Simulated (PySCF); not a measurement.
# C2H7FSi2: core binding energies at several levels of theory, part 3 of 4

PySCF 2.14.0. Atoms count from 0. Earlier steps stand in the parts before.

### Step 7. Core-electron binding energies: HF, X2C

Job settings and geometry (Å):

```
{"job": {"kind": "xps", "xc": "HF"}, "charge": 0, "multiplicity": 1}
F     -2.171531     1.758964     0.356340
C     -1.451257     0.621256     0.156929
C     -0.819932     0.000986     1.379128
Si     0.439810     0.648491     0.131931
Si     1.542580    -0.857941    -1.246322
H     -1.973967    -0.069194    -0.519220
H     -0.987816    -1.064734     1.568341
H     -0.899518     0.620385     2.280982
H      1.076249     1.930135     0.531978
H      2.743132    -1.439807    -0.572287
H      0.572811    -1.957013    -1.545356
H      1.971433    -0.217806    -2.526635
```

Method: delta-SCF UKS HF, pcX-2 on the ionised atom, pcseg-1 elsewhere, spin-free X2C.

Output:

```text
ground state, core basis on atom 0 (F), 144 functions
  cycle   1  E = -758.14778056  |g| = 5.52e-01
  cycle   2  E = -758.22032076  |g| = 3.23e-01
  cycle   3  E = -758.23801197  |g| = 6.41e-02
  cycle   4  E = -758.23970682  |g| = 1.26e-02
  cycle   5  E = -758.23978638  |g| = 3.69e-03
  cycle   6  E = -758.23979416  |g| = 1.28e-03
  cycle   7  E = -758.23979524  |g| = 3.61e-04
  E(ground) = -758.23979524 Eh
hole in F 1s of atom 0
  cycle   1  E = -731.93792675  |g| = 2.56e+00
  cycle   2  E = -732.60853013  |g| = 1.18e+00
  cycle   3  E = -732.84014012  |g| = 8.60e-02
  cycle   4  E = -732.84234068  |g| = 1.96e-02
  cycle   5  E = -732.84261049  |g| = 9.73e-03
  cycle   6  E = -732.84268354  |g| = 2.98e-03
  cycle   7  E = -732.84269270  |g| = 9.54e-04
  cycle   8  E = -732.84269429  |g| = 4.38e-04
  E(ion) = -732.84269429 Eh   <S^2> = 0.7620   hole on atom = 1.000   binding energy = 691.090 eV
ground state, core basis on atom 1 (C), 144 functions
  cycle   1  E = -758.19230175  |g| = 5.83e-02
  cycle   2  E = -758.19266071  |g| = 3.40e-02
  cycle   3  E = -758.19284005  |g| = 3.63e-03
  cycle   4  E = -758.19284406  |g| = 7.03e-04
  cycle   5  E = -758.19284435  |g| = 2.95e-04
  E(ground) = -758.19284435 Eh
hole in C 1s of atom 1
  cycle   1  E = -746.88279644  |g| = 1.50e+00
  cycle   2  E = -747.18956886  |g| = 9.07e-01
  cycle   3  E = -747.45318141  |g| = 1.45e-01
  cycle   4  E = -747.46156309  |g| = 4.66e-02
  cycle   5  E = -747.46270964  |g| = 1.96e-02
  cycle   6  E = -747.46337376  |g| = 1.16e-02
  cycle   7  E = -747.46375664  |g| = 5.44e-03
  cycle   8  E = -747.46383885  |g| = 2.45e-03
  cycle   9  E = -747.46385327  |g| = 1.08e-03
  cycle  10  E = -747.46385577  |g| = 5.42e-04
  cycle  11  E = -747.46385645  |g| = 2.39e-04
  E(ion) = -747.46385645 Eh   <S^2> = 0.8033   hole on atom = 1.000   binding energy = 291.951 eV
ground state, core basis on atom 2 (C), 144 functions
  cycle   1  E = -758.18803872  |g| = 2.82e-02
  cycle   2  E = -758.18814302  |g| = 5.96e-03
  cycle   3  E = -758.18815254  |g| = 2.67e-03
  cycle   4  E = -758.18815454  |g| = 5.26e-04
  cycle   5  E = -758.18815476  |g| = 1.46e-04
  E(ground) = -758.18815476 Eh
hole in C 1s of atom 2
  cycle   1  E = -746.95462129  |g| = 1.50e+00
  cycle   2  E = -747.28597932  |g| = 8.50e-01
  cycle   3  E = -747.52812462  |g| = 1.13e-01
  cycle   4  E = -747.53385468  |g| = 2.81e-02
  cycle   5  E = -747.53449454  |g| = 1.71e-02
  cycle   6  E = -747.53497755  |g| = 9.11e-03
  cycle   7  E = -747.53520296  |g| = 3.31e-03
  cycle   8  E = -747.53522945  |g| = 1.26e-03
  cycle   9  E = -747.53523278  |g| = 3.67e-04
  E(ion) = -747.53523278 Eh   <S^2> = 0.7925   hole on atom = 1.000   binding energy = 289.881 eV
ground state, core basis on atom 3 (Si), 155 functions
  cycle   1  E = -758.25344645  |g| = 7.31e-02
  cycle   2  E = -758.25364813  |g| = 8.54e-03
  cycle   3  E = -758.25366200  |g| = 3.89e-03
  cycle   4  E = -758.25366625  |g| = 8.87e-04
  cycle   5  E = -758.25366664  |g| = 2.83e-04
  E(ground) = -758.25366664 Eh
hole in Si 1s of atom 3
  cycle   1  E = -689.31209562  |g| = 4.32e+00
  cycle   2  E = -690.24896372  |g| = 1.05e+00
  cycle   3  E = -690.37704423  |g| = 1.20e-01
  cycle   4  E = -690.38247642  |g| = 3.59e-02
  cycle   5  E = -690.38311453  |g| = 7.48e-03
  cycle   6  E = -690.38318951  |g| = 4.03e-03
  cycle   7  E = -690.38322662  |g| = 2.62e-03
  cycle   8  E = -690.38325900  |g| = 1.72e-03
  cycle   9  E = -690.38327467  |g| = 1.13e-03
  cycle  10  E = -690.38328339  |g| = 4.95e-04
  E(ion) = -690.38328339 Eh   <S^2> = 0.7592   hole on atom = 1.000   binding energy = 1846.847 eV
hole in Si 2p of atom 3
  cycle   1  E = -754.02173136  |g| = 1.21e+00
  cycle   2  E = -754.31007373  |g| = 4.43e-01
  cycle   3  E = -754.35674175  |g| = 4.40e-02
  cycle   4  E = -754.35785309  |g| = 2.03e-02
  cycle   5  E = -754.35813302  |g| = 7.01e-03
  cycle   6  E = -754.35822104  |g| = 3.94e-03
  cycle   7  E = -754.35826156  |g| = 2.10e-03
  cycle   8  E = -754.35827732  |g| = 1.28e-03
  cycle   9  E = -754.35828259  |g| = 8.23e-04
  cycle  10  E = -754.35828643  |g| = 4.92e-04
  E(ion) = -754.35828643 Eh   <S^2> = 0.7627   hole on atom = 1.002   binding energy = 105.999 eV
  2p3/2 = 105.810 eV   2p1/2 = 106.405 eV
ground state, core basis on atom 4 (Si), 155 functions
  cycle   1  E = -758.24922702  |g| = 7.18e-02
  cycle   2  E = -758.24938295  |g| = 5.94e-03
  cycle   3  E = -758.24939085  |g| = 1.82e-03
  cycle   4  E = -758.24939192  |g| = 7.16e-04
  cycle   5  E = -758.24939218  |g| = 2.25e-04
  E(ground) = -758.24939218 Eh
hole in Si 1s of atom 4
  cycle   1  E = -689.29548481  |g| = 4.32e+00
  cycle   2  E = -690.25097967  |g| = 1.01e+00
  cycle   3  E = -690.35350816  |g| = 8.62e-02
  cycle   4  E = -690.35567085  |g| = 2.35e-02
  cycle   5  E = -690.35597251  |g| = 6.56e-03
  cycle   6  E = -690.35602069  |g| = 2.89e-03
  cycle   7  E = -690.35603727  |g| = 1.74e-03
  cycle   8  E = -690.35604479  |g| = 9.85e-04
  cycle   9  E = -690.35604778  |g| = 3.73e-04
  E(ion) = -690.35604778 Eh   <S^2> = 0.7552   hole on atom = 1.000   binding energy = 1847.472 eV
hole in Si 2p of atom 4
  cycle   1  E = -754.00632223  |g| = 1.20e+00
  cycle   2  E = -754.30266627  |g| = 4.01e-01
  cycle   3  E = -754.33310138  |g| = 3.50e-02
  cycle   4  E = -754.33382168  |g| = 1.75e-02
  cycle   5  E = -754.33404991  |g| = 6.44e-03
  cycle   6  E = -754.33413374  |g| = 3.28e-03
  cycle   7  E = -754.33416102  |g| = 1.70e-03
  cycle   8  E = -754.33416841  |g| = 8.19e-04
  cycle   9  E = -754.33417014  |g| = 3.09e-04
  E(ion) = -754.33417014 Eh   <S^2> = 0.7630   hole on atom = 1.002   binding energy = 106.539 eV
  2p3/2 = 106.336 eV   2p1/2 = 106.930 eV
```

It took 27 s on 1 thread of Arm Neoverse V1, shared host; peak memory 0.54 GiB.

The holes in one table. −ε is the ground-state orbital energy:

| hole | stands for | environment | ΔSCF (eV; 2p as the shell's mean) | −ε (eV) | ⟨S²⟩ |
| --- | --- | --- | --- | --- | --- |
| F1s on F0 | F0 | fluorine on an sp3 carbon | 691.09 | 715.7 | 0.762 |
| C1s on C1 | C1 | three-membered-ring carbon bearing a halogen | 291.95 | 307.8 | 0.803 |
| C1s on C2 | C2 | three-membered-ring carbon | 289.88 | 305.7 | 0.792 |
| Si1s on Si3 | Si3 | silicon bonded to 2 C, Si, H, in a 3-membered ring | 1846.85 | 1876.0 | 0.759 |
| Si2p on Si3 | Si3 | silicon bonded to 2 C, Si, H, in a 3-membered ring | 106.01 | 115.2 | 0.763 |
| Si1s on Si4 | Si4 | silicon bonded to Si, 3 H | 1847.47 | 1876.3 | 0.755 |
| Si2p on Si4 | Si4 | silicon bonded to Si, 3 H | 106.53 | 115.5 | 0.763 |

With the spin-orbit splitting: Si3 2p3/2 105.81, 2p1/2 106.40 eV; Si4 2p3/2 106.34, 2p1/2 106.93 eV. The table gives each 2p level as the mean over the whole 2p shell (two parts 2p3/2, one part 2p1/2), which differs a little from the single hole in the log.

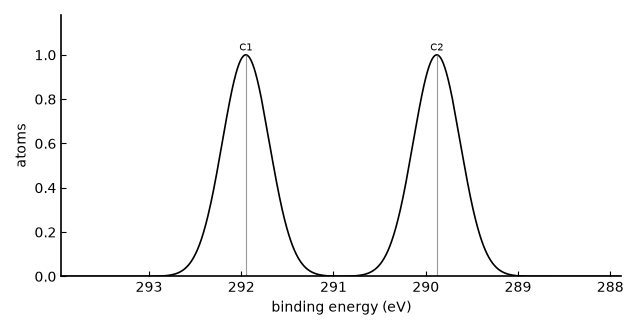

The C1s photoelectron lines, weighted by the number of atoms. Lines are broadened to a width of 0.60 eV (Gaussian).

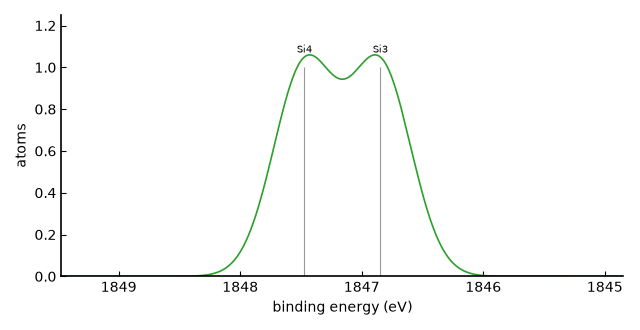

The Si1s photoelectron lines, weighted by the number of atoms. Lines are broadened to a width of 0.60 eV (Gaussian).

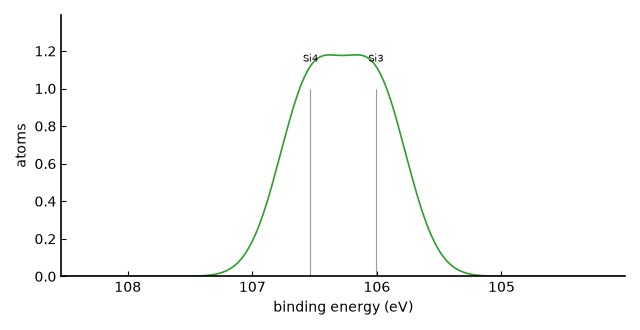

The Si2p photoelectron lines, weighted by the number of atoms. Lines are broadened to a width of 0.60 eV (Gaussian).

### Step 8. Core-electron binding energies: SCAN, X2C

The job, as its differences from that of step 7:

```diff
@@ -1,2 +1,2 @@
-{"job": {"kind": "xps", "xc": "HF"}, "charge": 0, "multiplicity": 1}
+{"job": {"kind": "xps", "basis": "pcX-1"}, "charge": 0, "multiplicity": 1}
 F     -2.171531     1.758964     0.356340
```

With the program's defaults for keys left out, this is: delta-SCF UKS SCAN, pcX-1 on the ionised atom, pcseg-1 elsewhere, spin-free X2C.

Output:

```text
ground state, core basis on atom 0 (F), 123 functions
  cycle   1  E = -760.21162606  |g| = 5.87e-01
  cycle   2  E = -760.06002554  |g| = 1.02e+00
  cycle   3  E = -760.27417101  |g| = 9.30e-02
  cycle   4  E = -760.27631254  |g| = 4.74e-02
  cycle   5  E = -760.27694844  |g| = 1.33e-02
  cycle   6  E = -760.27698407  |g| = 5.10e-03
  cycle   7  E = -760.27698919  |g| = 1.80e-03
  cycle   8  E = -760.27698789  |g| = 4.62e-04
  E(ground) = -760.34215942 Eh
hole in F 1s of atom 0
  cycle   1  E = -733.94712187  |g| = 2.57e+00
  cycle   2  E = -733.39486377  |g| = 2.31e+00
  cycle   3  E = -734.57664925  |g| = 6.76e-01
  cycle   4  E = -734.74197462  |g| = 4.11e-01
  cycle   5  E = -734.83192620  |g| = 5.83e-02
  cycle   6  E = -734.83304688  |g| = 2.55e-02
  cycle   7  E = -734.83339312  |g| = 7.39e-03
  cycle   8  E = -734.83342359  |g| = 2.67e-03
  cycle   9  E = -734.83342932  |g| = 4.85e-04
  E(ion) = -734.90362932 Eh   <S^2> = 0.7570   hole on atom = 1.000   binding energy = 692.218 eV
ground state, core basis on atom 1 (C), 123 functions
  cycle   1  E = -760.28007350  |g| = 3.99e-02
  cycle   2  E = -760.27965977  |g| = 5.54e-02
  cycle   3  E = -760.28032244  |g| = 7.79e-03
  cycle   4  E = -760.28033842  |g| = 4.05e-03
  cycle   5  E = -760.28034322  |g| = 1.15e-03
  cycle   6  E = -760.28034596  |g| = 2.30e-04
  E(ground) = -760.34281656 Eh
hole in C 1s of atom 1
  cycle   1  E = -748.96197396  |g| = 1.51e+00
  cycle   2  E = -745.19329387  |g| = 2.67e+00
  cycle   3  E = -748.67005076  |g| = 1.30e+00
  cycle   4  E = -749.46217182  |g| = 4.47e-01
  cycle   5  E = -749.52550688  |g| = 2.12e-01
  cycle   6  E = -749.54197838  |g| = 3.42e-02
  cycle   7  E = -749.54269708  |g| = 1.47e-02
  cycle   8  E = -749.54281546  |g| = 5.21e-03
  cycle   9  E = -749.54283719  |g| = 1.69e-03
  cycle  10  E = -749.54284195  |g| = 5.55e-04
  cycle  11  E = -749.54284193  |g| = 2.03e-04
  E(ion) = -749.60533068 Eh   <S^2> = 0.7747   hole on atom = 1.000   binding energy = 292.182 eV
ground state, core basis on atom 2 (C), 123 functions
  cycle   1  E = -760.27975082  |g| = 4.40e-02
  cycle   2  E = -760.27920491  |g| = 6.29e-02
  cycle   3  E = -760.28016812  |g| = 4.17e-03
  cycle   4  E = -760.28017357  |g| = 2.59e-03
  cycle   5  E = -760.28017591  |g| = 9.64e-04
  cycle   6  E = -760.28017554  |g| = 1.01e-04
  E(ground) = -760.34362726 Eh
hole in C 1s of atom 2
  cycle   1  E = -749.03202355  |g| = 1.51e+00
  cycle   2  E = -748.17676876  |g| = 1.92e+00
  cycle   3  E = -749.54886517  |g| = 4.07e-01
  cycle   4  E = -749.58993993  |g| = 2.80e-01
  cycle   5  E = -749.61489126  |g| = 6.06e-02
  cycle   6  E = -749.61628082  |g| = 8.40e-03
  cycle   7  E = -749.61633666  |g| = 2.83e-03
  cycle   8  E = -749.61634725  |g| = 1.21e-03
  cycle   9  E = -749.61634649  |g| = 8.97e-04
  cycle  10  E = -749.61634663  |g| = 3.18e-04
  E(ion) = -749.67867696 Eh   <S^2> = 0.7699   hole on atom = 1.000   binding energy = 290.208 eV
ground state, core basis on atom 3 (Si), 135 functions
  cycle   1  E = -760.37665371  |g| = 1.81e-01
  cycle   2  E = -760.37615763  |g| = 5.66e-02
  cycle   3  E = -760.37529652  |g| = 7.46e-02
  cycle   4  E = -760.37701161  |g| = 9.97e-03
  cycle   5  E = -760.37702558  |g| = 4.26e-03
  cycle   6  E = -760.37703177  |g| = 2.31e-04
  E(ground) = -760.39797974 Eh
hole in Si 1s of atom 3
  cycle   1  E = -691.45195938  |g| = 4.35e+00
  cycle   2  E = -691.38145853  |g| = 2.20e+00
  cycle   3  E = -691.87640004  |g| = 9.97e-01
  cycle   4  E = -692.42802659  |g| = 4.24e-01
  cycle   5  E = -692.51278011  |g| = 1.52e-01
  cycle   6  E = -692.52505166  |g| = 3.02e-02
  cycle   7  E = -692.52554199  |g| = 1.04e-02
  cycle   8  E = -692.52557130  |g| = 6.09e-03
  cycle   9  E = -692.52558912  |g| = 9.66e-04
  cycle  10  E = -692.52558938  |g| = 5.01e-04
  cycle  11  E = -692.52558947  |g| = 2.40e-04
  E(ion) = -692.55567408 Eh   <S^2> = 0.7531   hole on atom = 1.000   binding energy = 1846.083 eV
hole in Si 2p of atom 3
  cycle   1  E = -756.10610182  |g| = 1.24e+00
  cycle   2  E = -755.81106527  |g| = 1.22e+00
  cycle   3  E = -756.33990836  |g| = 4.12e-01
  cycle   4  E = -756.43078423  |g| = 1.45e-01
  cycle   5  E = -756.43925353  |g| = 5.25e-02
  cycle   6  E = -756.44096848  |g| = 1.20e-02
  cycle   7  E = -756.44102254  |g| = 6.45e-03
  cycle   8  E = -756.44104173  |g| = 5.88e-04
  cycle   9  E = -756.44104316  |g| = 4.14e-04
  E(ion) = -756.47400925 Eh   <S^2> = 0.7520   hole on atom = 1.002   binding energy = 106.777 eV
  2p3/2 = 106.530 eV   2p1/2 = 107.152 eV
ground state, core basis on atom 4 (Si), 135 functions
  cycle   1  E = -760.37609429  |g| = 1.82e-01
  cycle   2  E = -760.37599126  |g| = 4.52e-02
  cycle   3  E = -760.37576331  |g| = 4.94e-02
  cycle   4  E = -760.37651161  |g| = 1.18e-02
  cycle   5  E = -760.37654447  |g| = 2.98e-03
  cycle   6  E = -760.37654655  |g| = 7.39e-04
  cycle   7  E = -760.37654743  |g| = 7.24e-05
  E(ground) = -760.39735947 Eh
hole in Si 1s of atom 4
  cycle   1  E = -691.44295605  |g| = 4.35e+00
  cycle   2  E = -690.70685368  |g| = 2.37e+00
  cycle   3  E = -690.85410870  |g| = 1.56e+00
  cycle   4  E = -692.45351838  |g| = 3.18e-01
  cycle   5  E = -692.46595158  |g| = 2.64e-01
  cycle   6  E = -692.50796548  |g| = 5.00e-02
  cycle   7  E = -692.50894041  |g| = 2.46e-02
  cycle   8  E = -692.50916752  |g| = 5.71e-03
  cycle   9  E = -692.50918325  |g| = 1.72e-03
  cycle  10  E = -692.50918514  |g| = 4.66e-04
  E(ion) = -692.53866843 Eh   <S^2> = 0.7524   hole on atom = 1.000   binding energy = 1846.529 eV
hole in Si 2p of atom 4
  cycle   1  E = -756.09790203  |g| = 1.23e+00
  cycle   2  E = -755.44004702  |g| = 1.37e+00
  cycle   3  E = -756.20921712  |g| = 5.74e-01
  cycle   4  E = -756.41454227  |g| = 1.54e-01
  cycle   5  E = -756.42440000  |g| = 7.21e-02
  cycle   6  E = -756.42762522  |g| = 2.79e-02
  cycle   7  E = -756.42807793  |g| = 8.30e-03
  cycle   8  E = -756.42810322  |g| = 2.32e-03
  cycle   9  E = -756.42810483  |g| = 5.98e-04
  cycle  10  E = -756.42810613  |g| = 2.34e-04
  E(ion) = -756.46054645 Eh   <S^2> = 0.7528   hole on atom = 1.002   binding energy = 107.126 eV
  2p3/2 = 106.912 eV   2p1/2 = 107.532 eV
```

Run time: 30 s. Hardware: 1 thread of Arm Neoverse V1, shared host; peak memory 0.47 GiB.

The holes in one table. −ε is the ground-state orbital energy:

| hole | stands for | environment | ΔSCF (eV; 2p as the shell's mean) | −ε (eV) | ⟨S²⟩ |
| --- | --- | --- | --- | --- | --- |
| F1s on F0 | F0 | fluorine on an sp3 carbon | 692.22 | 666.0 | 0.757 |
| C1s on C1 | C1 | three-membered-ring carbon bearing a halogen | 292.18 | 275.6 | 0.775 |
| C1s on C2 | C2 | three-membered-ring carbon | 290.21 | 273.7 | 0.770 |
| Si1s on Si3 | Si3 | silicon bonded to 2 C, Si, H, in a 3-membered ring | 1846.08 | 1793.4 | 0.753 |
| Si2p on Si3 | Si3 | silicon bonded to 2 C, Si, H, in a 3-membered ring | 106.74 | 96.3 | 0.752 |
| Si1s on Si4 | Si4 | silicon bonded to Si, 3 H | 1846.53 | 1793.6 | 0.752 |
| Si2p on Si4 | Si4 | silicon bonded to Si, 3 H | 107.12 | 96.5 | 0.753 |

With the spin-orbit splitting: Si3 2p3/2 106.53, 2p1/2 107.15 eV; Si4 2p3/2 106.91, 2p1/2 107.53 eV. The table gives each 2p level as the mean over the whole 2p shell (two parts 2p3/2, one part 2p1/2), which differs a little from the single hole in the log.

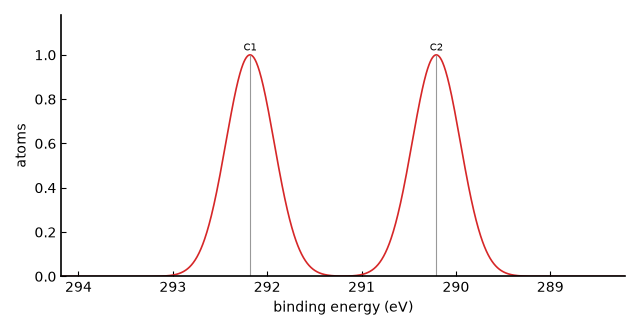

The C1s photoelectron lines, weighted by the number of atoms. Lines are broadened to a width of 0.60 eV (Gaussian).

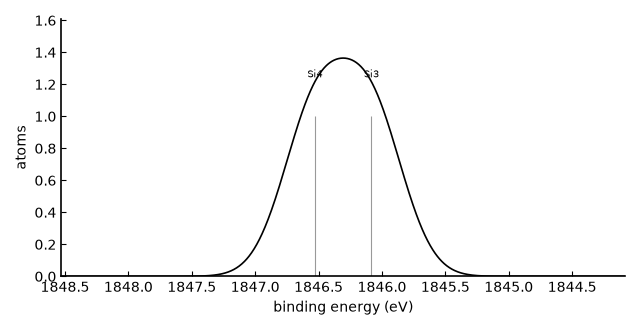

The Si1s photoelectron lines, weighted by the number of atoms. Lines are broadened to a width of 0.60 eV (Gaussian).

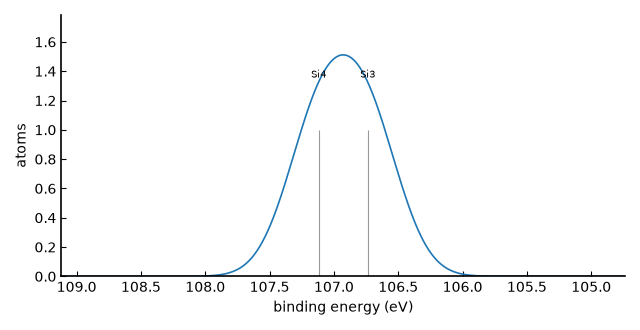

The Si2p photoelectron lines, weighted by the number of atoms. Lines are broadened to a width of 0.60 eV (Gaussian).

(Continued in part 4 of 4.)
